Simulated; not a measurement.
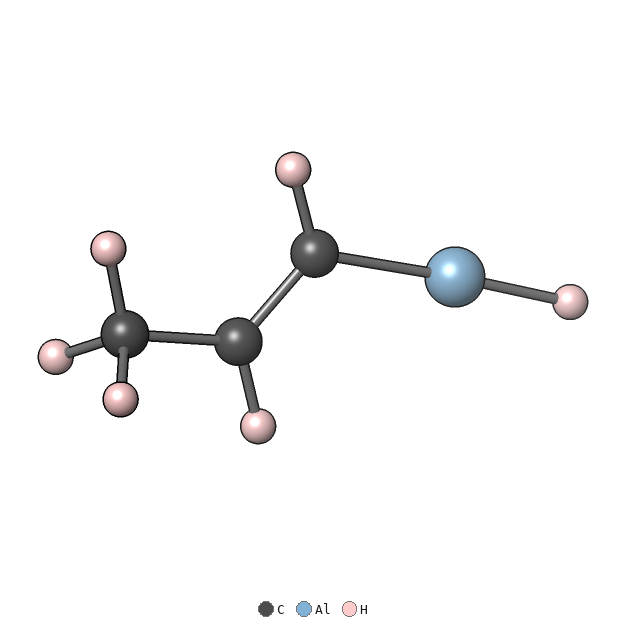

The species has charge +1 and is a spin singlet. Computed geometry: PBE0-D4/def2-TZVP optimisation. No frequency run is at hand to confirm it as a minimum. Level of theory: RKS PBE0-D4/def2-TZVPP.

Predict the main results.

The species is C3H6Al(+).
- HOMO energy (Kohn–Sham orbital): −12.83 eV
- LUMO energy (Kohn–Sham orbital): −6.99 eV
- HOMO–LUMO gap: 5.84 eV
- dispersion correction: −12.9 kJ/mol

The PBE0-D4/def2-TZVPP run behind this (10 atoms in its input) needed 6 s (wall time) on 2 threads of Intel Xeon at 2.5 GHz. The host was shared, so the time is rough. The program was a development build.
